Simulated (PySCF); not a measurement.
**Run report: SF$_{6}$, geometry relaxation (part 1 of 2)**

SF$_{6}$, computed with HF/6-31G*, RHF (PySCF 2.14.0).

The geometry comes from this level: GFN2-xTB symmetrised. Figures and captions count atoms from 1; the log counts them from 0 in places.

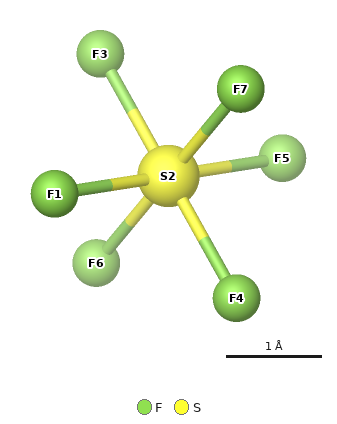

Figure 1. The structure as given in the input (ball-and-stick view, seen at a tilt; atoms are numbered from 1 in the order of the input).

**Key numbers**

```json
{"quantity": "outcome", "value": "converged"}
{"quantity": "total energy", "value": "−993.981220 hartree"}
{"quantity": "basis functions", "value": "102"}
{"quantity": "HOMO", "value": "−18.29 eV"}
{"quantity": "LUMO", "value": "4.66 eV"}
{"quantity": "zero-point energy", "value": "0.023415 hartree"}
{"quantity": "dipole moment", "value": "0.00 D"}
{"quantity": "wavenumbers, lowest and highest", "value": "366 and 1100 cm⁻¹"}
{"quantity": "hardware", "value": "1 thread of AMD EPYC (Zen 5), 16 GiB of memory available, shared host"}
{"quantity": "wall time", "value": "2.7 min"}
{"quantity": "peak memory", "value": "0.25 GiB"}
```

Also noted for this run: symmetry number missed.

**Input (run.py)**
```python
import numpy
from pyscf import gto, scf, symm
from pyscf.hessian import thermo
from pyscf.geomopt.geometric_solver import kernel as optimise

mol = gto.M(
    atom='mol.xyz',
    verbose=3,
    basis='6-31g*',
    spin=0,
    max_memory=1860,
)

mf = scf.RHF(mol)
mf.conv_tol = 1e-10
converged, mol_eq = optimise(mf, maxsteps=80)
print('converged:', converged)
print(mol_eq.tostring())

mf.reset(mol_eq)
mol = mol_eq
mf.kernel()
e_final = mf.e_tot
print(f'total energy: {e_final:.8f} hartree')
hess = mf.Hessian().kernel()
modes = thermo.harmonic_analysis(mol, hess)
print('frequencies (1/cm)', numpy.round(modes['freq_wavenumber'], 1))
symm.geom.TOLERANCE = 1e-3  # for the symmetry number
th = thermo.thermo(mf, modes['freq_au'], 298.15, 101325)
thermo.dump_thermo(mol, th)
```

**File mol.xyz**
```
7
F6S
F     -0.575206    -1.329209     0.656526
S      0.000003     0.000033     0.000361
F      1.183210     0.012433     1.062330
F     -1.183058    -0.012829    -1.062494
F      0.575206     1.329209    -0.656526
F     -0.893348     0.872825     0.984272
F      0.893191    -0.872485    -0.984716
```

Run as:
```bash
OMP_NUM_THREADS=1 python run.py
```

**What the program printed**
```
#|     Arguments passed to driver run_optimizer():      |#
customengine              <pyscf.geomopt.geometric_solver.PySCFEngine object>
maxiter                   80
----------------------------------------------------------
Custom engine selected.
Bonds will be generated from interatomic distances less than 1.20 times sum of covalent radii
21 internal coordinates being used (instead of 21 Cartesians)
Internal coordinate system (atoms numbered from 1):
Distance 1-2
Distance 2-3
Distance 2-4
Distance 2-5
Distance 2-6
Distance 2-7
Angle 4-2-5
Angle 4-2-7
Angle 5-2-7
LinearAngleX 1-2-5
LinearAngleY 1-2-5
LinearAngleX 3-2-4
LinearAngleY 3-2-4
LinearAngleX 6-2-7
LinearAngleY 6-2-7
Out-of-Plane 2-1-3-4
Out-of-Plane 2-1-3-5
Out-of-Plane 2-1-4-5
Out-of-Plane 2-1-6-5
Out-of-Plane 2-1-7-5
Out-of-Plane 2-1-6-7
Out-of-Plane 2-3-5-4
Out-of-Plane 2-3-6-4
Out-of-Plane 2-3-7-4
Out-of-Plane 2-3-6-7
Out-of-Plane 2-4-6-7
Out-of-Plane 2-5-6-7
Translation-X 1-7
Translation-Y 1-7
Translation-Z 1-7
Rotation-A 1-7
Rotation-B 1-7
Rotation-C 1-7
<class 'geometric.internal.Distance'> : 6
<class 'geometric.internal.Angle'> : 3
<class 'geometric.internal.LinearAngle'> : 6
<class 'geometric.internal.OutOfPlane'> : 12
<class 'geometric.internal.TranslationX'> : 1
<class 'geometric.internal.TranslationY'> : 1
<class 'geometric.internal.TranslationZ'> : 1
<class 'geometric.internal.RotationA'> : 1
<class 'geometric.internal.RotationB'> : 1
<class 'geometric.internal.RotationC'> : 1
> ===== Optimization Info: ====
> Job type: Energy minimization
> Maximum number of optimization cycles: 80
> Initial / maximum trust radius (Angstrom): 0.100 / 0.300
> Convergence Criteria:
> Will converge when all 5 criteria are reached:
>  |Delta-E| < 1.00e-06
>  RMS-Grad  < 3.00e-04
>  Max-Grad  < 4.50e-04
>  RMS-Disp  < 1.20e-03
>  Max-Disp  < 1.80e-03
> === End Optimization Info ===

Geometry optimization cycle 1
Cartesian coordinates (Angstrom)
 Atom        New coordinates             dX        dY        dZ
   F  -0.575206  -1.329209   0.656526    0.000000  0.000000  0.000000
   S   0.000003   0.000033   0.000361    0.000000  0.000000  0.000000
   F   1.183210   0.012433   1.062330    0.000000  0.000000  0.000000
   F  -1.183058  -0.012829  -1.062494    0.000000  0.000000  0.000000
   F   0.575206   1.329209  -0.656526    0.000000  0.000000  0.000000
   F  -0.893348   0.872825   0.984272    0.000000  0.000000 -0.000000
   F   0.893191  -0.872485  -0.984716    0.000000  0.000000  0.000000

WARN: Mole.unit (angstrom) is changed to Bohr

converged SCF energy = -993.975039639416
--------------- RHF_Scanner gradients ---------------
         x                y                z
0 F    -0.0109721216    -0.0253470267     0.0124751982
1 S     0.0000057127     0.0000642162     0.0007015122
2 F     0.0225485141     0.0001898303     0.0201733779
3 F    -0.0225965095    -0.0002744344    -0.0204175317
4 F     0.0109886152     0.0253744125    -0.0126443991
5 F    -0.0170395116     0.0166351767     0.0186669918
6 F     0.0170653007    -0.0166421744    -0.0189551492
----------------------------------------------
cycle 1: E = -993.975039639  dE = -993.975  norm(grad) = 0.0743605
Step    0 : Gradient = 2.811e-02/3.046e-02 (rms/max) Energy = -993.9750396394
Hessian Eigenvalues: 5.00000e-02 5.00000e-02 5.00000e-02 ... 5.31881e-01 5.32124e-01 5.32132e-01

Geometry optimization cycle 2
Cartesian coordinates (Angstrom)
 Atom        New coordinates             dX        dY        dZ
   F  -0.564335  -1.304124   0.643652    0.010871  0.025085 -0.012874
   S  -0.000031  -0.000046   0.000019   -0.000034 -0.000079 -0.000342
   F   1.160453   0.012892   1.042253   -0.022757  0.000459 -0.020077
   F  -1.160704  -0.012703  -1.042354    0.022354  0.000126  0.020140
   F   0.564361   1.304052  -0.643775   -0.010845 -0.025157  0.012751
   F  -0.875848   0.856232   0.965875    0.017500 -0.016593 -0.018397
   F   0.876102  -0.856326  -0.965918   -0.017089  0.016159  0.018798
converged SCF energy = -993.981109956543
--------------- RHF_Scanner gradients ---------------
         x                y                z
0 F    -0.0015668491    -0.0036130534     0.0016684737
1 S    -0.0000351571    -0.0000378262     0.0002077135
2 F     0.0030746454     0.0002204178     0.0028633895
3 F    -0.0032381494    -0.0001519912    -0.0029796542
4 F     0.0016026147     0.0036572444    -0.0016745233
5 F    -0.0022072569     0.0023831583     0.0026836189
6 F     0.0023701524    -0.0024579496    -0.0027690180
----------------------------------------------
cycle 2: E = -993.981109957  dE = -0.00607032  norm(grad) = 0.0105477
Step    1 : Displace = 2.798e-02/3.035e-02 (rms/max) Trust = 1.000e-01 (=) Grad = 3.987e-03/4.403e-03 (rms/max) E (change) = -993.9811099565 (-6.070e-03) Quality = 1.167
Hessian Eigenvalues: 5.00000e-02 5.00000e-02 5.00000e-02 ... 5.31658e-01 5.31993e-01 5.32128e-01

Geometry optimization cycle 3
Cartesian coordinates (Angstrom)
 Atom        New coordinates             dX        dY        dZ
   F  -0.561271  -1.297825   0.645739    0.003064  0.006299  0.002087
   S   0.000183   0.000512   0.000071    0.000213  0.000558  0.000051
   F   1.158955   0.006949   1.036937   -0.001498 -0.005943 -0.005316
   F  -1.157670  -0.009000  -1.037786    0.003033  0.003703  0.004568
   F   0.562066   1.299514  -0.644002   -0.002296 -0.004538 -0.000227
   F  -0.878372   0.851573   0.960124   -0.002524 -0.004659 -0.005751
   F   0.876109  -0.851746  -0.961329    0.000007  0.004580  0.004589
converged SCF energy = -993.981174967798
--------------- RHF_Scanner gradients ---------------
         x                y                z
0 F     0.0006075527     0.0010714214     0.0010100673
1 S     0.0002061491     0.0005948558     0.0001349448
2 F     0.0002953261    -0.0021464897    -0.0009653895
3 F    -0.0000374853     0.0014157288     0.0009069756
4 F    -0.0003975177    -0.0006759383    -0.0009691904
5 F    -0.0015697505    -0.0011017218    -0.0011448176
6 F     0.0008957256     0.0008421437     0.0010274098
----------------------------------------------
cycle 3: E = -993.981174968  dE = -6.50113e-05  norm(grad) = 0.00452953
Step    2 : Displace = 6.464e-03/8.113e-03 (rms/max) Trust = 1.414e-01 (+) Grad = 1.712e-03/2.372e-03 (rms/max) E (change) = -993.9811749678 (-6.501e-05) Quality = 0.514
Hessian Eigenvalues: 5.00000e-02 5.00000e-02 5.00000e-02 ... 5.31945e-01 5.32128e-01 1.11707e+00

Geometry optimization cycle 4
Cartesian coordinates (Angstrom)
 Atom        New coordinates             dX        dY        dZ
   F  -0.565370  -1.302512   0.620479   -0.004098 -0.004687 -0.025260
   S  -0.000686  -0.002268  -0.000163   -0.000869 -0.002779 -0.000234
   F   1.142165   0.037144   1.042442   -0.016790  0.030195  0.005505
   F  -1.147485  -0.028021  -1.038417    0.010185 -0.019021 -0.000631
   F   0.561248   1.294490  -0.629749   -0.000818 -0.005024  0.014253
   F  -0.846658   0.857527   0.969215    0.031715  0.005953  0.009091
   F   0.856783  -0.856384  -0.964053   -0.019326 -0.004637 -0.002724
converged SCF energy = -993.979872657198
--------------- RHF_Scanner gradients ---------------
         x                y                z
0 F     0.0009238583     0.0037976580    -0.0094004385
1 S    -0.0007889910    -0.0026087039    -0.0003416900
2 F    -0.0096167326     0.0100447885    -0.0026382656
3 F     0.0083695042    -0.0066866442     0.0031047605
4 F    -0.0020581496    -0.0057222002     0.0087969329
5 F     0.0136000342    -0.0007872131    -0.0013520748
6 F    -0.0104295235     0.0019623149     0.0018307755
----------------------------------------------
cycle 4: E = -993.979872657  dE = 0.00130231  norm(grad) = 0.0292178
Step    3 : Displace = 2.429e-02/3.498e-02 (rms/max) Trust = 1.414e-01 (=) Grad = 1.104e-02/1.415e-02 (rms/max) E (change) = -993.9798726572 (+1.302e-03) Quality = -5.726
Rejecting step - quality is lower than -1.0
Hessian Eigenvalues: 5.00000e-02 5.00000e-02 5.00000e-02 ... 5.31945e-01 5.32128e-01 1.11707e+00

Geometry optimization cycle 5
Cartesian coordinates (Angstrom)
 Atom        New coordinates             dX        dY        dZ
   F  -0.563797  -1.301262   0.633681    0.001572  0.001250  0.013202
   S  -0.000205  -0.000694  -0.000056    0.000481  0.001574  0.000108
   F   1.151691   0.022354   1.040724    0.009526 -0.014790 -0.001718
   F  -1.153294  -0.019509  -1.039500   -0.005809  0.008512 -0.001083
   F   0.562476   1.298697  -0.636641    0.001228  0.004207 -0.006892
   F  -0.863210   0.855577   0.965655   -0.016552 -0.001950 -0.003560
   F   0.866337  -0.855185  -0.964110    0.009554  0.001198 -0.000057
converged SCF energy = -993.981008629965
--------------- RHF_Scanner gradients ---------------
         x                y                z
0 F     0.0002106795     0.0011613789    -0.0036251691
1 S    -0.0002296335    -0.0007705088    -0.0000781079
2 F    -0.0033912743     0.0039895277    -0.0006841141
3 F     0.0030939127    -0.0029638010     0.0008270319
4 F    -0.0005970282    -0.0018152638     0.0034340148
5 F     0.0050788263    -0.0000228495    -0.0001996462
6 F    -0.0041654825     0.0004215166     0.0003259908
----------------------------------------------
cycle 5: E = -993.98100863  dE = -0.00113597  norm(grad) = 0.0110012
Step    4 : Displace = 1.224e-02/1.745e-02 (rms/max) Trust = 1.215e-02 (x) Grad = 4.158e-03/5.281e-03 (rms/max) E (change) = -993.9810086300 (+1.663e-04) Quality = -0.988
Hessian Eigenvalues: 5.00000e-02 5.00000e-02 5.00000e-02 ... 5.31946e-01 5.32128e-01 2.31373e+00

Geometry optimization cycle 6
Cartesian coordinates (Angstrom)
 Atom        New coordinates             dX        dY        dZ
   F  -0.562596  -1.299721   0.639984    0.001201  0.001541  0.006303
   S  -0.000046  -0.000184  -0.000025    0.000159  0.000510  0.000030
   F   1.155536   0.014388   1.038863    0.003845 -0.007966 -0.001861
   F  -1.155868  -0.013683  -1.038610   -0.002574  0.005826  0.000890
   F   0.562214   1.299042  -0.640776   -0.000262  0.000345 -0.004135
   F  -0.871115   0.853539   0.962912   -0.007905 -0.002037 -0.002743
   F   0.871874  -0.853404  -0.962593    0.005537  0.001781  0.001517
converged SCF energy = -993.981202043811
--------------- RHF_Scanner gradients ---------------
         x                y                z
0 F     0.0003446211     0.0009568204    -0.0010801031
1 S    -0.0000480787    -0.0001992258    -0.0000162574
2 F    -0.0013094377     0.0007952473    -0.0007232354
3 F     0.0012786166    -0.0005341149     0.0007645034
4 F    -0.0004669123    -0.0011481134     0.0010301975
5 F     0.0014979246    -0.0004756587    -0.0005925771
6 F    -0.0012967337     0.0006050451     0.0006174720
----------------------------------------------
cycle 6: E = -993.981202044  dE = -0.000193414  norm(grad) = 0.00393261
Step    5 : Displace = 6.486e-03/9.039e-03 (rms/max) Trust = 6.073e-03 (-) Grad = 1.486e-03/1.694e-03 (rms/max) E (change) = -993.9812020438 (-1.934e-04) Quality = 0.994
Hessian Eigenvalues: 5.00000e-02 5.00000e-02 5.00000e-02 ... 5.31948e-01 5.32128e-01 2.31281e+00

Geometry optimization cycle 7
Cartesian coordinates (Angstrom)
 Atom        New coordinates             dX        dY        dZ
   F  -0.562704  -1.300762   0.642097   -0.000107 -0.001041  0.002113
   S  -0.000002   0.000068  -0.000054    0.000044  0.000252 -0.000029
   F   1.157521   0.012579   1.039726    0.001985 -0.001809  0.000864
   F  -1.157636  -0.012741  -1.039766   -0.001767  0.000942 -0.001156
   F   0.562881   1.300881  -0.642217    0.000668  0.001839 -0.001441
   F  -0.873756   0.854129   0.963441   -0.002641  0.000590  0.000530
   F   0.873693  -0.854178  -0.963474    0.001819 -0.000774 -0.000880
converged SCF energy = -993.981218644497
--------------- RHF_Scanner gradients ---------------
         x                y                z
0 F    -0.0001362444    -0.0004745784     0.0001313172
1 S    -0.0000035492     0.0000692892     0.0000048277
2 F     0.0003064220     0.0000736968     0.0004418406
3 F    -0.0003631148    -0.0001570987    -0.0004464740
4 F     0.0002136639     0.0005447977    -0.0001681336
5 F    -0.0001722894     0.0003478494     0.0004210400
6 F     0.0001551119    -0.0004039560    -0.0003844179
----------------------------------------------
cycle 7: E = -993.981218644  dE = -1.66007e-05  norm(grad) = 0.00139642
Step    6 : Displace = 2.303e-03/2.821e-03 (rms/max) Trust = 8.588e-03 (+) Grad = 5.278e-04/6.089e-04 (rms/max) E (change) = -993.9812186445 (-1.660e-05) Quality = 0.747
Hessian Eigenvalues: 5.00000e-02 5.00000e-02 5.00000e-02 ... 5.32100e-01 5.33168e-01 1.98341e+00
```
